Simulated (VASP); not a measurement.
# How a change of volume changes InSb (F-43m)

How do the elastic response and the band edges of InSb follow a change of volume?

Method: PBEsol; plane waves and PAW (In_d, Sb), in the first sound run; inputs show where later runs differ, in VASP 6.6.1.

**1. The structure**

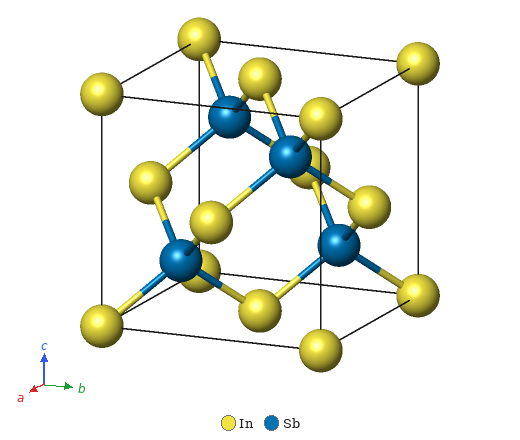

The starting structure, seen slightly off an axis (indium yellow, antimony blue). This picture shows the conventional cell, with its axes. Bonds to atoms that aren't drawn are left out. Some periodic images of atoms are drawn too.

**2. Relax the crystal, PBEsol**

The series starts from the cell that this level prefers, so that zero strain is near zero stress.

This step took 2 runs in a row; the last is shown.

Level: PBEsol; plane waves and PAW (In_d, Sb).

INCAR

```
SYSTEM = InSb
PREC = Accurate
ENCUT = 450
EDIFF = 1E-07
NELM = 120
ISMEAR = 0
SIGMA = 0.02
LREAL = .FALSE.
ALGO = Normal
GGA = PS
NBANDS = 15
LASPH = .TRUE.
LORBIT = 11
LWAVE = .FALSE.
LCHARG = .FALSE.
KPAR = 12
IBRION = 2
NSW = 40
ISIF = 3
EDIFFG = -0.005
POTIM = 0.4
```

POSCAR

```
InSb
1.0
    0.0000000000      3.2608859940      3.2608859940
    3.2608859940      0.0000000000      3.2608859940
    3.2608859940      3.2608859940      0.0000000000
In Sb
1 1
Direct
    0.0000000000      0.0000000000      0.0000000000
    0.2500000000      0.2500000000      0.2500000000
```

KPOINTS

```
Automatic mesh
0
Gamma
8 8 8
0 0 0
```

The projector-augmented-wave data sets are In_d and Sb (PBE family, release 64).

Run with:

```
mpirun -np 12 vasp_std
```

The program printed:

```text
[banner, memory and clock lines left out]
running   12 mpi-ranks, on    1 nodes
[...]
|                                                                             |
|           W    W    AA    RRRRR   N    N  II  N    N   GGGG   !!!           |
|           W    W   A  A   R    R  NN   N  II  NN   N  G    G  !!!           |
|           W    W  A    A  R    R  N N  N  II  N N  N  G       !!!           |
|           W WW W  AAAAAA  RRRRR   N  N N  II  N  N N  G  GGG   !            |
|           WW  WW  A    A  R   R   N   NN  II  N   NN  G    G                |
|           W    W  A    A  R    R  N    N  II  N    N   GGGG   !!!           |
|                                                                             |
|     For optimal performance we recommend to set                             |
|       NCORE = 2 up to number-of-cores-per-socket                            |
|     NCORE specifies how many cores store one orbital (NPAR=cpu/NCORE).      |
|     This setting can greatly improve the performance of VASP for DFT.       |
[...]
|     You enforced a specific xc type in the INCAR file but a different       |
|     [... a line on the potential file left out ...]
|     I HOPE YOU KNOW WHAT YOU ARE DOING!                                     |
|                                                                             |

 LDA part: xc-table for (Slater+PW92), standard interpolation
 POSCAR, INCAR and KPOINTS ok, starting setup
[...]
entering main loop
       N       E                     dE             d eps       ncg     rms          rms(c)
DAV:   1     0.109302008088E+03    0.10930E+03   -0.73916E+03   870   0.106E+03
DAV:   2    -0.525982122985E+00   -0.10983E+03   -0.10683E+03   919   0.277E+02
DAV:   3    -0.763874222151E+01   -0.71128E+01   -0.70817E+01  1108   0.755E+01
DAV:   4    -0.782722606850E+01   -0.18848E+00   -0.18838E+00  1080   0.143E+01
[...]
DAV:  11    -0.769585218227E+01   -0.21064E-04   -0.36290E-05   975   0.516E-02    0.226E-02
DAV:  12    -0.769585279630E+01   -0.61403E-06   -0.13049E-06  1070   0.963E-03    0.597E-03
DAV:  13    -0.769585275130E+01    0.44997E-07   -0.60730E-07  1024   0.604E-03
   1 F= -.76958528E+01 E0= -.76958226E+01  d E =-.769585E+01
[...]
reached required accuracy - stopping structural energy minimisation
```

Elapsed: 5.8 s, on 12 MPI ranks of Intel Xeon Platinum 8488C (Sapphire Rapids), shared host; peak memory 2.3 GiB; 56 s of CPU time.

The logs omit lines about the potential files and the build; timing stands in the text.

Parts of OUTCAR (step 2):

```text
  Total       -0.0015933     -0.0015933     -0.0015933      0.0000000     -0.0000000      0.0000000
  in kB       -0.0368110     -0.0368110     -0.0368110      0.0000000     -0.0000000      0.0000000
  external PRESSURE =      -0.0368110 kB  Pullay stress =       0.0000000 kB

 POSITION                                       TOTAL-FORCE (eV/Angst)
 -----------------------------------------------------------------------------------
      0.00000      0.00000      0.00000         0.000000      0.000000      0.000000
      1.63044      1.63044      1.63044        -0.000000     -0.000000     -0.000000
 -----------------------------------------------------------------------------------
    total drift:                               -0.000000     -0.000000     -0.000000

  FREE ENERGIE OF THE ION-ELECTRON SYSTEM (eV)
  ---------------------------------------------------
  free  energy   TOTEN  =        -7.6958527513 eV

  energy  without entropy=       -7.6957924926  energy(sigma->0) =       -7.69582262

 reached required accuracy - stopping structural energy minimisation

[... 3 further parts left out ...]
[key lines of the parts left out:]
E-fermi :   4.7638
```

Read from the output:

```
energy(sigma→0) of the program : -7.6958 eV
stress, compression positive   : xx, yy, zz 0.00, 0.00, 0.00 GPa
volume                         : 69.348 Å³
ionic steps                    : 1
```

**3. Relax at fixed volume, PBEsol**

One member in full: the volume is scaled by 1.06, and the cell is held.

Level: PBEsol; plane waves and PAW (In_d, Sb).

Changes to INCAR since step 2:

```diff
@@ -15,7 +15,8 @@
 LCHARG = .FALSE.
-KPAR = 12
+KPAR = 3
 IBRION = 2
 NSW = 40
-ISIF = 3
-EDIFFG = -0.005
+ISIF = 2
+EDIFFG = -0.004
 POTIM = 0.4
+MAXMIX = 40
```

POSCAR

```
InSb
1.0
    0.0000000000      3.3248411719      3.3248411719
    3.3248411719      0.0000000000      3.3248411719
    3.3248411719      3.3248411719      0.0000000000
In Sb
1 1
Direct
    0.0000000000      0.0000000000      0.0000000000
    0.2500000000      0.2500000000      0.2500000000
```

KPOINTS is that of step 2.

Run with:

```
mpirun -np 3 vasp_std
```

The program printed:

```text
[banner, memory and clock lines left out]
running    3 mpi-ranks, on    1 nodes
[...]
[... a notice as in an earlier step ...]

 LDA part: xc-table for (Slater+PW92), standard interpolation
 POSCAR, INCAR and KPOINTS ok, starting setup
[...]
entering main loop
       N       E                     dE             d eps       ncg     rms          rms(c)
DAV:   1     0.108831509897E+03    0.10883E+03   -0.73241E+03   870   0.104E+03
DAV:   2    -0.642458428395E+00   -0.10947E+03   -0.10659E+03   933   0.269E+02
DAV:   3    -0.760138690669E+01   -0.69589E+01   -0.69236E+01  1115   0.739E+01
DAV:   4    -0.778630798282E+01   -0.18492E+00   -0.18485E+00  1015   0.146E+01
[...]
DAV:  13    -0.766618082772E+01   -0.17929E-06   -0.75743E-07  1017   0.683E-03    0.376E-03
DAV:  14    -0.766618070152E+01    0.12620E-06   -0.58749E-08   925   0.161E-03    0.109E-03
DAV:  15    -0.766618070754E+01   -0.60140E-08   -0.14603E-08   645   0.714E-04
   1 F= -.76661807E+01 E0= -.76661506E+01  d E =-.766618E+01
[...]
reached required accuracy - stopping structural energy minimisation
```

Elapsed: 12 s, on 3 MPI ranks; peak memory 0.63 GiB; 33 s of CPU time.

Parts of OUTCAR (step 3):

```text
  Total       -0.9925006     -0.9925006     -0.9925006      0.0000000      0.0000000      0.0000000
  in kB      -21.6320976    -21.6320976    -21.6320976      0.0000000      0.0000000      0.0000000
  external PRESSURE =     -21.6320976 kB  Pullay stress =       0.0000000 kB

 POSITION                                       TOTAL-FORCE (eV/Angst)
 -----------------------------------------------------------------------------------
      0.00000      0.00000      0.00000         0.000000      0.000000     -0.000000
      1.66242      1.66242      1.66242        -0.000000     -0.000000      0.000000
 -----------------------------------------------------------------------------------
    total drift:                               -0.000000     -0.000000     -0.000000

  FREE ENERGIE OF THE ION-ELECTRON SYSTEM (eV)
  ---------------------------------------------------
  free  energy   TOTEN  =        -7.6661807075 eV

  energy  without entropy=       -7.6661204488  energy(sigma->0) =       -7.66615058

[... 2 parts as in an earlier step ...]

[... 2 further parts left out ...]
[key lines of the parts left out:]
E-fermi :   4.1826
```

This run gave:

```
energy(sigma→0) of the program : -7.6662 eV
stress, compression positive   : xx, yy, zz -2.16, -2.16, -2.16 GPa
ionic steps                    : 1
```

**4. Band edges, TB-mBJ with spin-orbit coupling**

Short lines in KPOINTS_OPT sample the zone centre along and across the axis, for masses, and the other valleys.

Level: TB-mBJ, spin-orbit coupling; plane waves and PAW (In_d, Sb).

INCAR

```
SYSTEM = InSb
PREC = Accurate
ENCUT = 450
EDIFF = 1E-06
NELM = 150
ISMEAR = 0
SIGMA = 0.02
LREAL = .FALSE.
ALGO = Normal
METAGGA = MBJ
LASPH = .TRUE.
LNONCOLLINEAR = .TRUE.
MAGMOM = 0 0 0 0 0 0
NBANDS = 28
GGA_COMPAT = .FALSE.
LSORBIT = .TRUE.
LWAVE = .FALSE.
LCHARG = .FALSE.
KPAR = 3
```

POSCAR is that of step 3.

KPOINTS

```
Automatic mesh
0
Gamma
6 6 6
0 0 0
```

KPOINTS_OPT

```
Line mode
6
Line-mode
Reciprocal
  0.00000000   0.00000000   0.00000000
  0.02645825   0.02645825   0.00000000

  0.00000000   0.00000000   0.00000000
  0.00000000  -0.02645825  -0.02645825

  0.31000000   0.31000000   0.00000000
  0.50000000   0.50000000   0.00000000

  0.00000000   0.31000000   0.31000000
  0.00000000   0.50000000   0.50000000

  0.45000000   0.45000000   0.45000000
  0.50000000   0.50000000   0.50000000

  0.45000000   0.00000000   0.00000000
  0.50000000   0.00000000   0.00000000

  0.42500000   0.42500000   0.00000000
  0.42500000   0.45145825   0.02645825

  0.50000000   0.50000000   0.50000000
  0.48129120   0.51870880   0.50000000
```

Run with:

```
mpirun -np 3 vasp_ncl
```

The program printed:

```text
[banner, memory and clock lines left out]
running    3 mpi-ranks, on    1 nodes
[...]
[... a notice as in an earlier step ...]

 LDA part: xc-table for (None), standard interpolation
 POSCAR, INCAR and KPOINTS ok, starting setup
[...]
entering main loop
       N       E                     dE             d eps       ncg     rms          rms(c)
DAV:   1     0.730315877645E+03    0.73032E+03   -0.69641E+03  1232   0.113E+03
DAV:   2     0.599720564836E+03   -0.13060E+03   -0.12665E+03  1296   0.304E+02
DAV:   3     0.588314429893E+03   -0.11406E+02   -0.11279E+02  1572   0.109E+02
DAV:   4     0.587876853959E+03   -0.43758E+00   -0.43678E+00  1496   0.237E+01
[...]
DAV:  22     0.589446249168E+03    0.28932E-03   -0.42907E-07   952   0.457E-03    0.131E-02
DAV:  23     0.589447638067E+03    0.13889E-02   -0.13816E-06  1096   0.701E-03    0.750E-03
DAV:  24     0.589447638180E+03    0.11338E-06   -0.57377E-07   900   0.812E-03
   1 F= 0.58944764E+03 E0= 0.58944769E+03  d E =-.104480E-03  mag=    -0.0000    -0.0000     0.0000
 Start KPOINTS_OPT (optional k-point list driver)
k-point batch [1-22\48]
       N       E                     dE             ncg
DAV:   1     0.102356909470E+04   -0.30696E+04     1232
DAV:   2    -0.186351273319E+04   -0.28871E+04     1276
DAV:   3    -0.216515226516E+04   -0.30164E+03     1576
DAV:   4    -0.217833545940E+04   -0.13183E+02     1472
DAV:   5    -0.217947318055E+04   -0.11377E+01     2344
DAV:   6    -0.217948229125E+04   -0.91107E-02     1632
DAV:   7    -0.217948272879E+04   -0.43754E-03     2192
DAV:   8    -0.217948274388E+04   -0.15087E-04     1772
DAV:   9    -0.217948274448E+04   -0.59948E-06     1152
[...]
k-point batch [45-48\48]
       N       E                     dE             ncg
DAV:   1     0.757794922581E+04   -0.14256E+04      224
DAV:   2     0.706556529041E+04   -0.51238E+03      232
DAV:   3     0.701403046346E+04   -0.51535E+02      272
DAV:   4     0.701195280166E+04   -0.20777E+01      272
DAV:   5     0.701178248588E+04   -0.17032E+00      424
DAV:   6     0.701178034291E+04   -0.21430E-02      304
DAV:   7     0.701178024970E+04   -0.93216E-04      408
DAV:   8     0.701178024726E+04   -0.24434E-05      340
DAV:   9     0.701178024718E+04   -0.76721E-07      168
```

Run time: 2.1 min. Hardware: 3 MPI ranks; peak memory 1.4 GiB.

OUTCAR, selected parts (step 4):

```text
  LATTYP: Found a face centered cubic cell.
 ALAT       =     6.6496823438

 Subroutine GETGRP returns: Found 24 space group operations
 (whereof 24 operations were pure point group operations)

The static configuration has the point symmetry T_d .

 Found     22 irreducible k-points:

   k-points           NKPTS =     22   k-points in BZ     NKDIM =     22   number of bands    NBANDS=     28

   dimension x,y,z NGX =    36 NGY =   36 NGZ =   36
   dimension x,y,z NGXF=    72 NGYF=   72 NGZF=   72

   ENCUT  =  450.0 eV  33.07 Ry    5.75 a.u.   8.13  8.13  8.13*2*pi/ulx,y,z

   NELECT =      18.0000    total number of electrons

 E-fermi :   4.4742

 k-point     1 :       0.0000    0.0000    0.0000
  band No.  band energies     occupation
    ...
     14       3.7995      1.00000
     15       4.3122      1.00000
     16       4.3122      1.00000
     17       4.4742      0.50002
     18       4.4742      0.50002
     19       4.4742      0.49998
     20       4.4742      0.49998
     21       7.2859      0.00000
     22       7.2859      0.00000
     23       7.6551      0.00000
    ...

 k-point     2 :       0.1667    0.0000    0.0000
  band No.  band energies     occupation
    ...
     14       2.0674      1.00000
     15       3.7625      1.00000
     16       3.7625      1.00000
     17       4.1966      1.00000
     18       4.2024      1.00000
     19       5.4854      0.00000
     20       5.4854      0.00000
     21       7.8009      0.00000
     22       7.8009      0.00000
     23       8.0469      0.00000
    ...

  Total      -47.1037199    -47.1037199    -47.1037199      0.0000000     -0.0000000     -0.0000000
  in kB    -1026.6515824  -1026.6515824  -1026.6515824      0.0000000     -0.0000000     -0.0000000
  external PRESSURE =   -1026.6515824 kB  Pullay stress =       0.0000000 kB

 POSITION                                       TOTAL-FORCE (eV/Angst)
 -----------------------------------------------------------------------------------
      0.00000      0.00000      0.00000        -0.000000     -0.000000     -0.000000
      1.66242      1.66242      1.66242         0.000000      0.000000      0.000000
 -----------------------------------------------------------------------------------
    total drift:                               -0.000000     -0.000000     -0.000000

  FREE ENERGIE OF THE ION-ELECTRON SYSTEM (eV)
  ---------------------------------------------------
  free  energy   TOTEN  =       589.4476381802 eV

  energy  without entropy=      589.4477426597  energy(sigma->0) =      589.44769042

 Spin-Orbit-Coupling matrix elements
 Ion:    1  E_soc:     -0.0679373
 Ion:    2  E_soc:     -0.1278030

[... 1 part as in an earlier step ...]

[... 7 further parts left out ...]
```

[end of part 1 of 2]

[Lines on the potential files, build, host, timing and source positions are cut from VASP's logs without a mark.]

[Logs are printed without paths, hosts, clocks, repeated set-up lines and the standing remarks that a program may print on its own settings, such as how far it seeks lower states.]

[Hosts, paths, dates, database ids (printed as entryN), source tags and the programs' standing remarks are cut or masked in the printed files.]

[In band tables of VASP the shares of atoms and orbitals are scaled to a sum of 1 inside the atoms' spheres.]
